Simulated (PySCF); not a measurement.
## Geometry relaxation, with input and output: AlHS (charge +2)

The run: geometry relaxation of AlHS, charge +2. Method and program: PBE0-D3(BJ)/def2-SVP geometry optimisation, gas phase (PySCF 2.14.0).

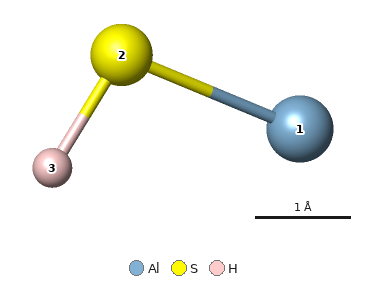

The structure as given in the input (ball-and-stick view, seen at a tilt; atoms are numbered from 1 in the order of the input). Sticks mark near contacts.

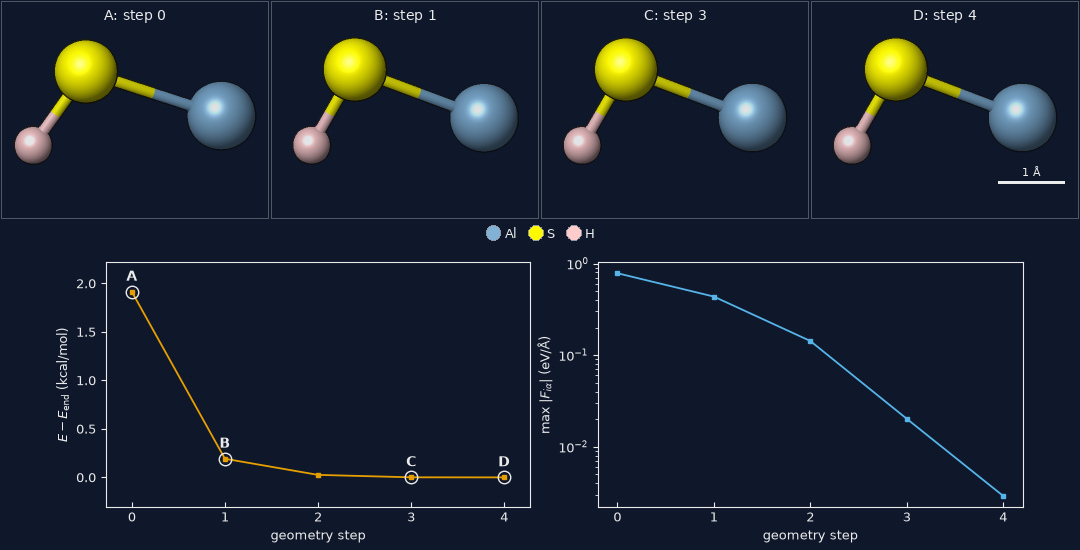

Frames of the relaxation (ball-and-stick view, seen at a tilt) above the curves, on which the letters mark them (steps are counted from 0).

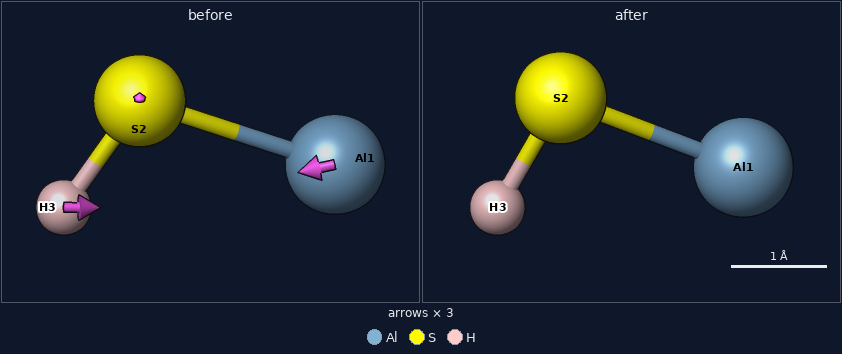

Before (left) and after (right) the relaxation, at one scale (ball-and-stick view, seen at a tilt). The pink arrows give the displacements, magnified 3 times. The largest moves after the best rigid fit, 0.14 Å, are those of Al1 and H3. By element the largest moves are Al 0.14 Å, H 0.14 Å, S 0.03 Å. Among the contacts that change: Al1–S2 2.257 → 2.154 Å, S2–H3 1.416 → 1.380 Å. Among the angles that change: Al1–S2–H3 102.4° → 93.9°. The energy falls by 1.91 kcal/mol in 4 geometry steps. The largest force component goes from 0.79 to 0.0029 eV/Å. (Atoms are counted from 1 in the order of the input.)

The input that produced these results follows, with the program's output.

**Input file**
```
{"job": {"xc": "PBE0", "basis": "def2-SVP", "d3": "d3bj", "grid": 2, "kind": "geom", "shake": 0.01}, "charge": 2, "multiplicity": 1, "parts": [{"atoms": "0-0", "charge": 3, "multiplicity": 1}, {"atoms": "1-2", "charge": -1, "multiplicity": 1}]}
Al     0.162556     0.054739    -0.012521
S      0.906099     2.173359    -0.243890
H     -0.296510     2.920522    -0.225416
```

The first line tells a small driver script what to run in PySCF; the rest is the geometry in Å.

Run as:
```bash
OMP_NUM_THREADS=1 python <driver script> task.json out
```

**Output**
```
step   0  E = -639.87374739  max force = 0.015268
step   1  E = -639.87649204  max force = 0.008487
step   2  E = -639.87675709  max force = 0.002779
step   3  E = -639.87679714  max force = 0.000393
step   4  E = -639.87679826  max force = 0.000056
optimisation converged
```

**Trajectory as extended XYZ (Å, eV, eV/Å), 5 frames, from step=0 to step=4**
```
3
Properties=species:S:1:pos:R:3:forces:R:3 step=0 energy=-17411.85154
Al    0.1626    0.0547   -0.0125    0.1279   0.7851  -0.0759
S     0.9061    2.1734   -0.2439   -0.6492  -0.2028   0.0621
H    -0.2965    2.9205   -0.2254    0.5213  -0.5823   0.0138
3
Properties=species:S:1:pos:R:3:forces:R:3 step=1 energy=-17411.92623
Al    0.1354    0.1646   -0.0202    0.1432   0.3564  -0.0397
S     0.9362    2.1936   -0.2476    0.0061  -0.4364   0.0358
H    -0.2994    2.7904   -0.2141   -0.1493   0.0800   0.0039
3
Properties=species:S:1:pos:R:3:forces:R:3 step=2 energy=-17411.93344
Al    0.1371    0.1781   -0.0213    0.0518   0.1429  -0.0153
S     0.9373    2.1813   -0.2467   -0.0641  -0.1318   0.0146
H    -0.3023    2.7892   -0.2138    0.0123  -0.0111   0.0007
3
Properties=species:S:1:pos:R:3:forces:R:3 step=3 energy=-17411.93453
Al    0.1365    0.1895   -0.0221   -0.0124  -0.0163   0.0027
S     0.9371    2.1753   -0.2464    0.0162   0.0202  -0.0039
H    -0.3015    2.7838   -0.2134   -0.0038  -0.0039   0.0012
3
Properties=species:S:1:pos:R:3:forces:R:3 step=4 energy=-17411.93456
Al    0.1353    0.1893   -0.0219   -0.0029   0.0009   0.0006
S     0.9380    2.1759   -0.2466    0.0021   0.0012  -0.0013
H    -0.3012    2.7834   -0.2134    0.0008  -0.0020   0.0007
```

**Summary**

- outcome: converged
- total energy: −639.876798 hartree
- point group: Cs
- hardware: 1 CPU thread, shared host
- wall time: 4.5 s
- peak memory: 0.27 GiB

Hardware used: one thread of Intel Xeon Platinum 8259CL. The machine was shared with other jobs.
